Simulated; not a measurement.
**1T-BiSeBr monolayer in a perpendicular field**

Aim: how the 1T-BiSeBr monolayer screens a field along its normal, and what the field does to its bands. A positive field points along +c.

Method: plane-wave DFT, PBE-D3(BJ), built-in PAW.

**1. The structure**

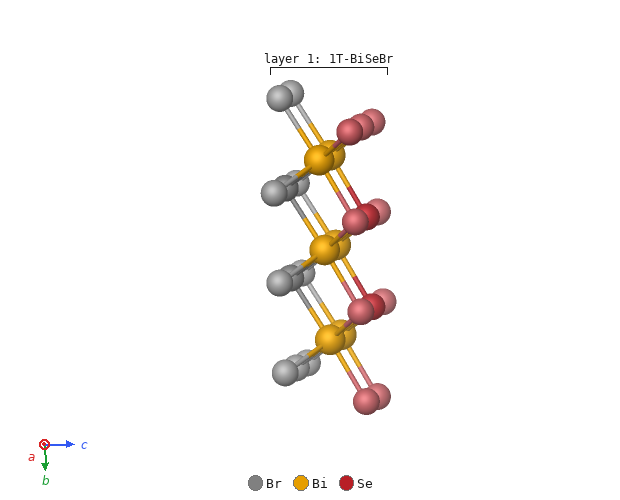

The cell as given, from the side, with the c axis across the page (bromine grey, bismuth orange, selenium red). 1×2×1 cells are drawn. Some periodic images of atoms are drawn too.

The cell holds 3 atoms: 1 Br, 1 Bi and 1 Se. Its edges and angles: a = 4.220 Å, b = 4.220 Å, c = 37.005 Å, α = 90.0°, β = 90.0°, γ = 120.0°. Vacuum lies along c.

**2. Relaxation**

The starting cell is a guess, so the in-plane lattice and the atoms are relaxed first, with the slab cut off from its images along the normal.

The input, input.yaml:

```yaml
crystal:
  lattice:
    - [4.22, 0.0, 0.0]
    - [-2.11, 3.654627204, 0.0]
    - [0.0, 0.0, 37.0051279199]
  atoms:
    - { symbol: Br, position: [0.6666666667, 0.3333333333, 0.4593957907] }
    - { symbol: Bi, position: [0.0, 0.0, 0.501722816] }
    - { symbol: Se, position: [0.3333333333, 0.6666666667, 0.5406042093] }
  periodic: [true, true, false]
kpoints:
  mp_grid: { grid: [12, 12, 1] }
hamiltonian:
  xc: pbe
  dispersion: d3bj
scf:
  occupations: { method: fermi_dirac, width: 0.05 }
  convergence: { dr2_threshold: 1.0e-09 }
relax:
  f_tol: 0.004
  max_steps: 90
  cell: {}
output:
  write_potential: true
  write_density: true
  volumetric_format: npy
```

Command:

```sh
dft run input.yaml --threads 2 --pin off --max-ram 3072MiB --backend cpu --events-out ev --progress --plain --runs-dir out
```

Numbers of over 12 decimals in the logs are rounded to 6 here.

Log:

```text
Warning: relax.cell: scf.convergence.dr2_threshold = 1e-9 eV is looser than the 1.77374832426e-10 eV advised for a relaxation that steers and ends on the stress (1e-10 eV for each atom of the cell: 3, times the square of relax.cell.stress_2d_tol = 0.05 N/m over 13.0 Å (the atoms' height at the walk's start and 5 Å past either face), 3.845e-2 GPa, over a crystal's default 0.05). What an SCF threshold leaves in a stress goes as its square root, and in the free energy as the threshold itself, and one threshold admits the most on a small cell: [figures from the program's tests cut] Set scf.convergence.dr2_threshold to 1.77374832426e-10 eV or tighter. [rest of the remark cut]
Engine: dft, x86_64-unknown-linux-gnu
Pseudopotentials: kind: paw
Pseudopotential: Br, paw, valence charge 7, recommended cutoff 420 eV (normal), Br.paw
Pseudopotential: Bi, paw, valence charge 15, recommended cutoff 420 eV (normal), Bi.paw
Pseudopotential: Se, paw, valence charge 16, recommended cutoff 420 eV (normal), Se.paw
Functional definition: PBE
  parameter kappa = 0.804
  parameter beta = 0.066725
  exchange = pbe_x(kappa = kappa, mu = beta*pi^2/3)
  correlation = pbe_c(beta = beta)
Crystal: 3 atoms, lattice volume = 570.713 Å³
Basis set: ecut = 420 eV, 11049 PW (Γ), exchange–correlation on 60×60×500 points (8 copies of the dense FFT grid, shifted against one another)
Bands: 23, of which v1, the nominal top of the filled ones, is band 19 counted from 1 (18 counted from 0)
Symmetry: 6 space group operations
Space group: P3m1 (ITA 156), of the structure as read, at distance tolerance 8.3e-5 Å
k-points: 19 of 144 (time reversal used)
Non-local potential: Br, projectors of the file, l = 0: 2, l = 1: 2, l = 2: 2
Non-local potential: Bi, projectors of the file, l = 0: 2, l = 1: 2, l = 2: 2, l = 3: 2
Non-local potential: Se, projectors of the file, l = 0: 2, l = 1: 2, l = 2: 3, l = 3: 1
PAW form: soft (Blöchl's): semilocal exchange-correlation on the pseudo side does not see the compensation charge
PAW one-centre angular grid: Br, 110 points (default); XC on 64 Gauss nodes
PAW one-centre angular grid: Bi, 590 points (default); XC on 64 Gauss nodes
PAW one-centre angular grid: Se, 590 points (default); XC on 64 Gauss nodes
Initial density: superposition of atomic densities (neutral atoms: chi_scale 0, normalization atom), corrected by the library's trained network
Initial wavefunctions: pseudopotential atomic-orbital guess
Functional: x = pbe(κ = 0.804, μ = 0.219515), c = pbe(β = 0.066725)
SCF iter   1: F=—  HF=-20650.939875 eV  |F-HF|=—  |Δ(HF+E_count)|=         —  Δρ=5.08e-4  dr2=1.20e-2  ethr=1.77e-3  ⟨swp⟩=15.9  Hψ=3486  notcnv=0
preconditioner: auto → Resta (q_TF=auto, 1.737 Å⁻¹)  ε∞=1.5  [insulator: Δε(μ)=1.196 eV  Ē_g=9.665 eV  σ=0.050 eV  W_gap=1.00  n_scr=38 (ndim 8)  ℏωp=6.6 eV  f_vac=0.816  D(μ)=0.00/eV (n_scr^D=0)  ε∞_Penn≈1.5  vacuum switching on, ρ_ref=6.8e-3 e/Å³]
SCF iter   2: F=—  HF=-20650.943693 eV  |F-HF|=—  |Δ(HF+E_count)|=   3.82e-3  Δρ=9.01e-4  dr2=3.61e-2  ethr=3.15e-5  ⟨swp⟩=4.5  Hψ=1252  notcnv=0
SCF iter   3: F=—  HF=-20650.940396 eV  |F-HF|=—  |Δ(HF+E_count)|=   3.30e-3  Δρ=2.52e-4  dr2=3.41e-3  ethr=3.15e-5  ⟨swp⟩=2.9  Hψ=625  notcnv=0
SCF iter   4: F=—  HF=-20650.940460 eV  |F-HF|=—  |Δ(HF+E_count)|=   6.42e-5  Δρ=9.64e-5  dr2=1.91e-4  ethr=8.97e-6  ⟨swp⟩=1.6  Hψ=502  notcnv=0
SCF iter   5: F=—  HF=-20650.940577 eV  |F-HF|=—  |Δ(HF+E_count)|=   1.17e-4  Δρ=3.47e-5  dr2=6.14e-6  ethr=5.04e-7  ⟨swp⟩=3.1  Hψ=728  notcnv=0
SCF iter   6: F=—  HF=-20650.940588 eV  |F-HF|=—  |Δ(HF+E_count)|=   1.08e-5  Δρ=7.82e-6  dr2=4.53e-7  ethr=1.62e-8  ⟨swp⟩=3.5  Hψ=965  notcnv=0
SCF iter   7: F=—  HF=-20650.940393 eV  |F-HF|=—  |Δ(HF+E_count)|=   1.95e-4  Δρ=2.07e-6  dr2=2.79e-8  ethr=1.19e-9  ⟨swp⟩=3.3  Hψ=934  notcnv=0
SCF iter   8: F=—  HF=-20650.940393 eV  |F-HF|=—  |Δ(HF+E_count)|=   1.87e-8  Δρ=5.82e-7  dr2=4.51e-9  ethr=7.33e-11  ⟨swp⟩=2.9  Hψ=824  notcnv=0
SCF iter   9: F=-20650.940393 eV  HF=-20650.940393 eV  |F-HF|=1.19e-9  |Δ(HF+E_count)|=   1.98e-8  Δρ=2.49e-7  dr2=7.94e-10  ethr=2.63e-12  ⟨swp⟩=12.7  Hψ=3575  notcnv=0
SCF 1 converged in 9 iterations: F = -20650.940393 eV  dr2 = 7.94e-10
  greatest PAW one-centre occupation: 1.000 electrons in one spin orbital (limit 2), on the Se atom at site 2 (counted from 0), in its partial waves of l = 2
relax step   1: F+E_penalty+E_count = -20650.94039321 eV  Δ(F+E_penalty+E_count) = +0.000e0 eV  max|allowed force component| = 1.517e0 eV/Å  Δτ_max = 0.0000 Å  P = +2.056 N/m  Ω = 570.713 Å³  fix = [c, alpha, beta]  reactions: c +0.000 N/m  (9 SCF iters, accepted)
Crystal: 3 atoms, lattice volume = 573.142 Å³
Basis set: ecut = 420 eV, 11109 PW (Γ), exchange–correlation on 60×60×500 points (8 copies of the dense FFT grid, shifted against one another)
Initial density: handed on by an earlier stage of this run
Initial wavefunctions: those handed on with the density
iter 1 solved again at ethr=6.14e-4 eV; its pass at ethr=3.10e-3 eV (dr2=2.33e-1 eV) is discarded
SCF iter   1: F=—  HF=-20651.224265 eV  |F-HF|=—  |Δ(HF+E_count)|=         —  Δρ=2.31e-3  dr2=2.64e-1  ethr=6.14e-4  ⟨swp⟩=2.0  Hψ=2947  notcnv=0
eigensolver tolerance schedule calibrated: the retry pair's looser diagonalisation under-reported the residual by θ = 0.12 (0.17/decade); ethr = c·dr2/N_el runs at the constant in force after the calibration composes with the one it found (an armed cap, an earlier calibration), c = 3.6e-2
preconditioner: auto → Resta (q_TF=auto, 1.736 Å⁻¹)  ε∞=1.5  [insulator: Δε(μ)=1.350 eV  Ē_g=9.320 eV  σ=0.050 eV  W_gap=1.00  n_scr=38 (ndim 8)  ℏωp=6.6 eV  f_vac=0.807  D(μ)=0.00/eV (n_scr^D=0)  ε∞_Penn≈1.5  vacuum switching on, ρ_ref=6.3e-3 e/Å³]
SCF iter   2: F=—  HF=-20651.314282 eV  |F-HF|=—  |Δ(HF+E_count)|=   9.00e-2  Δρ=4.82e-3  dr2=1.26e0  ethr=2.51e-4  ⟨swp⟩=6.1  Hψ=1395  notcnv=0  recentre
SCF iter   3: F=—  HF=-20651.193272 eV  |F-HF|=—  |Δ(HF+E_count)|=   1.21e-1  Δρ=1.14e-3  dr2=3.20e-2  ethr=2.51e-4  ⟨swp⟩=5.9  Hψ=1311  notcnv=0
SCF iter   4: F=—  HF=-20651.188748 eV  |F-HF|=—  |Δ(HF+E_count)|=   4.52e-3  Δρ=3.89e-4  dr2=7.61e-4  ethr=3.04e-5  ⟨swp⟩=3.5  Hψ=910  notcnv=0
SCF iter   5: F=—  HF=-20651.188821 eV  |F-HF|=—  |Δ(HF+E_count)|=   7.24e-5  Δρ=9.05e-5  dr2=4.01e-5  ethr=7.23e-7  ⟨swp⟩=3.5  Hψ=970  notcnv=0
SCF iter   6: F=—  HF=-20651.188817 eV  |F-HF|=—  |Δ(HF+E_count)|=   3.94e-6  Δρ=3.25e-5  dr2=8.98e-6  ethr=3.82e-8  ⟨swp⟩=3.8  Hψ=1003  notcnv=0
SCF iter   7: F=—  HF=-20651.188627 eV  |F-HF|=—  |Δ(HF+E_count)|=   1.90e-4  Δρ=8.33e-6  dr2=4.45e-7  ethr=8.54e-9  ⟨swp⟩=2.9  Hψ=801  notcnv=0
[...]
SCF iter   3: F=—  HF=-20651.192378 eV  |F-HF|=—  |Δ(HF+E_count)|=   8.63e-5  Δρ=2.08e-4  dr2=2.15e-3  ethr=2.12e-6  ⟨swp⟩=3.4  Hψ=751  notcnv=0  recentre
SCF iter   4: F=—  HF=-20651.192189 eV  |F-HF|=—  |Δ(HF+E_count)|=   1.89e-4  Δρ=1.07e-4  dr2=2.80e-4  ethr=2.12e-6  ⟨swp⟩=2.4  Hψ=543  notcnv=0
SCF iter   5: F=—  HF=-20651.192169 eV  |F-HF|=—  |Δ(HF+E_count)|=   2.07e-5  Δρ=3.37e-5  dr2=4.85e-6  ethr=7.36e-7  ⟨swp⟩=2.2  Hψ=548  notcnv=0
SCF iter   6: F=—  HF=-20651.192172 eV  |F-HF|=—  |Δ(HF+E_count)|=   3.07e-6  Δρ=9.75e-6  dr2=4.89e-7  ethr=1.28e-8  ⟨swp⟩=3.2  Hψ=879  notcnv=0
SCF iter   7: F=—  HF=-20651.191985 eV  |F-HF|=—  |Δ(HF+E_count)|=   1.87e-4  Δρ=2.54e-6  dr2=2.82e-8  ethr=1.29e-9  ⟨swp⟩=3.7  Hψ=899  notcnv=0
SCF iter   8: F=—  HF=-20651.191985 eV  |F-HF|=—  |Δ(HF+E_count)|=   5.16e-8  Δρ=5.35e-7  dr2=1.56e-9  ethr=7.42e-11  ⟨swp⟩=3.2  Hψ=744  notcnv=0
SCF iter   9: F=-20651.191985 eV  HF=-20651.191985 eV  |F-HF|=1.31e-10  |Δ(HF+E_count)|=   4.86e-9  Δρ=1.46e-7  dr2=1.19e-10  ethr=2.63e-12  ⟨swp⟩=12.2  Hψ=3359  notcnv=0
SCF 3 converged in 9 iterations: F = -20651.191985 eV  dr2 = 1.19e-10
relax step   3: F+E_penalty+E_count = -20651.19198474 eV  Δ(F+E_penalty+E_count) = -3.357e-3 eV  max|allowed force component| = 2.783e-1 eV/Å  Δτ_max = 0.0472 Å  P = -1.124 N/m  Ω = 572.042 Å³  energy of the carried Pulay correction = -2.839e-5 eV  fix = [c, alpha, beta]  reactions: c -0.000 N/m  (9 SCF iters, accepted)
[...]
relax step   4: F+E_penalty+E_count = -20651.21071483 eV  Δ(F+E_penalty+E_count) = -1.873e-2 eV  max|allowed force component| = 4.457e-2 eV/Å  Δτ_max = 0.0192 Å  P = -0.632 N/m  Ω = 561.404 Å³  energy of the carried Pulay correction = +2.006e-4 eV  fix = [c, alpha, beta]  reactions: c -0.000 N/m  (9 SCF iters, accepted)
[...]
relax step   5: F+E_penalty+E_count = -20651.21980199 eV  Δ(F+E_penalty+E_count) = -9.087e-3 eV  max|allowed force component| = 7.475e-2 eV/Å  Δτ_max = 0.0323 Å  P = -0.010 N/m  Ω = 545.528 Å³  energy of the carried Pulay correction = +5.504e-4 eV  fix = [c, alpha, beta]  reactions: c -0.000 N/m  (9 SCF iters, accepted)
[...]
relax step   6: F+E_penalty+E_count = -20651.22009551 eV  Δ(F+E_penalty+E_count) = -2.935e-4 eV  max|allowed force component| = 1.751e-2 eV/Å  Δτ_max = 0.0058 Å  P = +0.015 N/m  Ω = 544.432 Å³  energy of the carried Pulay correction = +5.750e-4 eV  fix = [c, alpha, beta]  reactions: c +0.000 N/m  (8 SCF iters, accepted)
[...]
relax step   7: F+E_penalty+E_count = -20651.22011619 eV  Δ(F+E_penalty+E_count) = -2.069e-5 eV  max|allowed force component| = 8.751e-4 eV/Å  Δτ_max = 0.0018 Å  P = -0.001 N/m  Ω = 544.518 Å³  energy of the carried Pulay correction = +5.730e-4 eV  fix = [c, alpha, beta]  reactions: c -0.000 N/m  (7 SCF iters, accepted)
Initial wavefunctions: pseudopotential atomic-orbital guess (no wavefunctions were taken with the density)
iter 1 solved again at ethr=1.31e-6 eV; its pass at ethr=3.10e-3 eV (dr2=4.99e-4 eV) is discarded
SCF iter   1: F=—  HF=-20651.219569 eV  |F-HF|=—  |Δ(HF+E_count)|=         —  Δρ=1.92e-5  dr2=3.74e-7  ethr=1.31e-6  ⟨swp⟩=5.8  Hψ=5039  notcnv=0
eigensolver tolerance schedule: the retry pair's looser diagonalisation over-reported the residual by 1334.94 of it (diagonalisation noise at 1.31 of the residual, at the tolerance the schedule requests for it); recorded, not acted on — ethr = c·dr2/N_el stays at c = 1.0e-1
preconditioner: auto → Resta (q_TF=auto, 1.751 Å⁻¹)  ε∞=1.5  [insulator: Δε(μ)=1.663 eV  Ē_g=9.260 eV  σ=0.050 eV  W_gap=1.00  n_scr=20 (ndim 8)  ℏωp=6.8 eV  f_vac=0.803  D(μ)=0.00/eV (n_scr^D=0)  ε∞_Penn≈1.5  vacuum switching on, ρ_ref=6.2e-3 e/Å³]
SCF iter   2: F=—  HF=-20651.219555 eV  |F-HF|=—  |Δ(HF+E_count)|=   1.41e-5  Δρ=9.68e-6  dr2=1.81e-7  ethr=9.84e-10  ⟨swp⟩=4.5  Hψ=1272  notcnv=0
SCF iter   3: F=—  HF=-20651.219555 eV  |F-HF|=—  |Δ(HF+E_count)|=   2.00e-7  Δρ=5.36e-6  dr2=9.99e-7  ethr=4.76e-10  ⟨swp⟩=3.1  Hψ=763  notcnv=0  recentre
SCF iter   4: F=—  HF=-20651.219555 eV  |F-HF|=—  |Δ(HF+E_count)|=   7.39e-8  Δρ=2.09e-6  dr2=2.45e-8  ethr=4.76e-10  ⟨swp⟩=2.6  Hψ=613  notcnv=0
SCF iter   5: F=—  HF=-20651.219555 eV  |F-HF|=—  |Δ(HF+E_count)|=   4.11e-9  Δρ=8.77e-7  dr2=1.08e-9  ethr=6.45e-11  ⟨swp⟩=2.5  Hψ=615  notcnv=0
SCF iter   6: F=-20651.219555 eV  HF=-20651.219555 eV  |F-HF|=2.55e-11  |Δ(HF+E_count)|=   1.54e-9  Δρ=1.43e-7  dr2=7.94e-11  ethr=2.63e-12  ⟨swp⟩=16.5  Hψ=3870  notcnv=0
SCF 8 converged in 6 iterations: F = -20651.219555 eV  dr2 = 7.94e-11
relax step   8: F+E_penalty+E_count = -20651.21955499 eV  Δ(F+E_penalty+E_count) = +5.612e-4 eV  max|allowed force component| = 8.520e-4 eV/Å  Δτ_max = 0.0000 Å  P = -0.001 N/m  Ω = 544.518 Å³  fix = [c, alpha, beta]  reactions: c -0.000 N/m  stress off target by 1.38e-3 N/m on what of the cell is left free  SCF on the basis re-selected at this cell (its energy is not comparable with the rows above)  (6 SCF iters)
basis re-selected at this cell: Δ(F+E_penalty+E_count) = +5.612e-4 eV, ΔP = -0.000 N/m vs the last step (what re-selecting the basis moved, of the pressure what is left beyond the Pulay correction that the steps carried, after the strain that the cell walked since its last selection, with what the two solves' SCF thresholds leave and, on support functions, any second-order correction that the steps lacked; it is no m [...]
SCF converged after 6 iterations
Free energy (F): -20651.219555 eV
Harris-Foulkes:  -20651.219555 eV  (|F-HF|=2.55e-11)
Internal energy: -20651.219555 eV  (E = F + TS)
E sigma→0 (E₀):  -20651.219555 eV
Fermi energy:    -5.437150 eV
--- Per-component energies (eV) ---
  E_band       = -1021.930006
  E_kinetic    = 551.473987
  E_local      = -72640.182950  (includes V_loc(G=0)·N_el)
  E_nonlocal   = 36.694191
  E_hartree    = 35726.992714
  E_xc         = -519.934251
  E_vxc        = -345.551879  (∫ρ·V_xc dr)
  E_paw        = -14820.504334  (= ΣΔE_a)
  E_vpaw       = -78.347116  (= ΣTr[D̂ρ^β])
  E_aug_tail   = -0.000992  (compensation charges beyond the density's cutoff)
  E_ewald      = 31014.939159
  E_disp       = -0.697078  (pairwise vdW)
  E_smearing   = -0.000000  (= −TS)
  E_closure    = -0.000000  (closes the sum)
  Σ components = -20651.219555   (vs F -20651.219555, Δ=0.00e0)
--- Forces (eV/Å), atoms counted from 1 ---
  atom   1  Br     0.00000000     0.00000000     0.00085211
  atom   2  Bi     0.00000000     0.00000000    -0.00036723
  atom   3  Se    -0.00000000     0.00000000    -0.00048455
  max |Σ_I F_I| component: 3.36e-7 eV/Å
--- 2D stress c σ (N/m, compression-positive) ---
       -0.001385       0.000000      -0.000000
        0.000000      -0.001385       0.000000
       -0.000000       0.000000      -0.000000
  P = ½ c Tr σ = -0.0014 N/m
--- Band table (eV; the first three rows and the last of 19) ---
  k-point 0: bands = [... 15 lower, -7.6786, -7.0027, -7.0027, -6.6996, -4.6737, -3.3936, -3.3936, -0.6603]
  k-point 1: bands = [... 15 lower, -7.7745, -7.3337, -7.0276, -6.4584, -4.3625, -3.4584, -3.2881, -0.5459]
  k-point 2: bands = [... 15 lower, -8.0115, -7.6034, -7.0954, -6.3607, -4.0254, -3.1985, -3.0407, -0.3287]
  k-point 18: bands = [... 15 lower, -9.4733, -7.7788, -7.5558, -6.7652, -3.0074, -2.5914, -1.9604, 1.3630]
  the weakly bound empty levels are not read free of the cell's end (no_gap_told)
--- Relaxed structure (7 steps of the walk, 7 accepted, 1 SCFs on fresh bases) ---
  F+E_penalty+E_count = -20651.21955499 eV   max|allowed force component| = 8.520e-4 eV/Å   (the final SCF, on the basis selected at the relaxed cell)
  cell:  # Å, volume = 544.5179 Å³
    - [4.122017, 0.0, 0]
    - [-2.061009, 3.569772, 0]
    - [0, 0, 37.0051279199]
  atoms:
    - { symbol: Br, position: [0.666667, 0.333333, 0.451672] }
    - { symbol: Bi, position: [2.6711173313642385e-18, 7.631763803897829e-19, 0.503759] }
    - { symbol: Se, position: [0.333333, 0.666667, 0.546291] }
```

Elapsed: 99 s, on 2 threads of Intel Xeon Platinum 8259CL at 2.50GHz (Skylake/Cascade Lake), shared host; peak memory 0.85 GiB.

The steps of the relaxation:

```
step  energy less that of the first step (eV)  largest force component (eV/Å)  volume (Å³)
   1                                   0.0000                          1.5172       570.71
   2                                  -0.2482                          0.2074       573.14
   3                                  -0.2516                          0.2783       572.04
   4                                  -0.2703                          0.0446       561.40
   5                                  -0.2794                          0.0747       545.53
   6                                  -0.2797                          0.0175       544.43
   7                                  -0.2797                          0.0009       544.52
  8*                                  -0.2792                          0.0009       544.52
```

Relaxation steps marked * repeat the geometry before them on a plane-wave basis chosen anew for their cell, so energy and pressure can jump there.

Forces are held to the 6 operations that the run works with; a distortion that breaks them can't arise in this run.

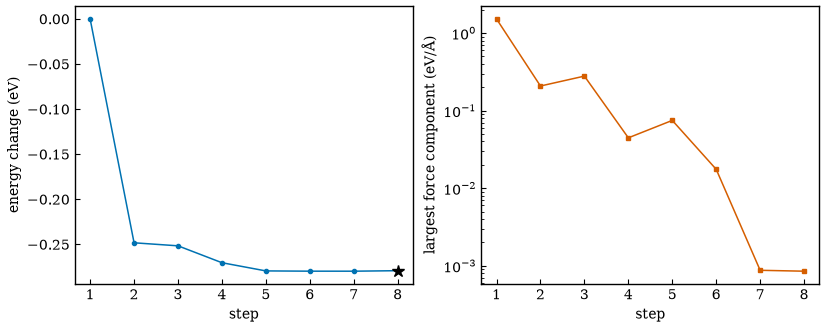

Energy and largest force along the relaxation. Stars mark steps on a basis chosen anew.

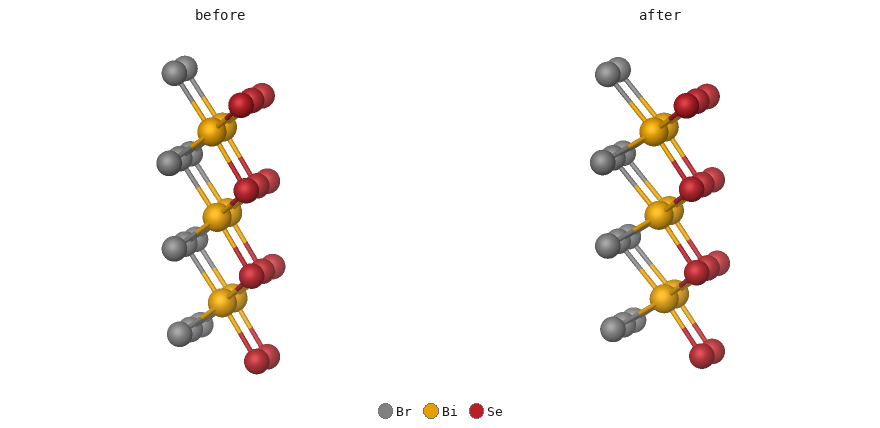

The structure before and after the relaxation, drawn at the same scale.

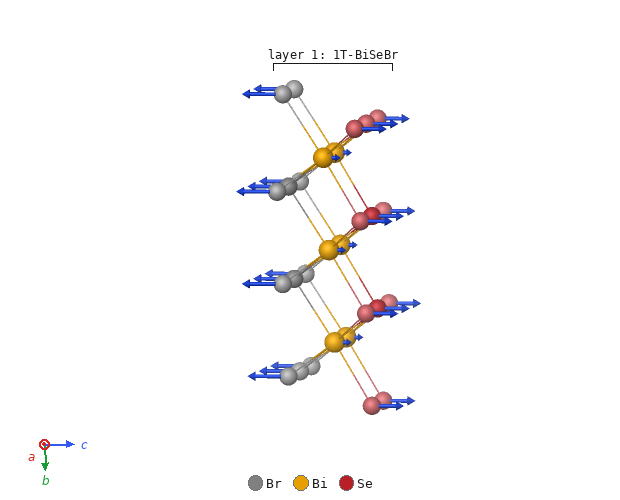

Displacements in the relaxation, exaggerated, measured against the changing cell; the longest in the cell stands for 0.29 Å. 1×2×1 cells are drawn. Some periodic images of atoms are drawn too.

```
cell as run  before  after  change
      a (Å)   4.220  4.122  -2.3 %
      b (Å)   4.220  4.122  -2.3 %
```

The atoms that moved most (Å, along periodic axes as changes of fractional coordinates times the final cell, across vacuum about the mean position):

```
atom     dx     dy      dz  length
 Br1  0.000  0.000  -0.286   0.286
 Se3  0.000  0.000   0.210   0.210
 Bi2  0.000  0.000   0.075   0.075
```

The relaxed structure:

```xyz
3
Lattice="4.1220 0.0000 0.0000 -2.0610 3.5698 0.0000 0.0000 0.0000 37.0051" Properties=species:S:1:pos:R:3
Br    2.0610    1.1899   16.7142
Bi    0.0000    0.0000   18.6417
Se    0.0000    2.3798   20.2156
```

The lattice constant a goes from 4.220 to 4.122 Å.

(Continued in part 2 of 2.)

[Logs are printed without paths, hosts, clocks, repeated set-up lines and the standing remarks that a program may print on its own settings, such as how far it seeks lower states.]

[Hosts, paths, dates, database ids (printed as entryN), source tags and the programs' standing remarks are cut or masked in the printed files.]

[Maps of the electrostatic potential energy from the program leave out the sawtooth potential of an applied field or a dipole correction, so their vacuum need not be flat; planar profiles and work functions include it.]
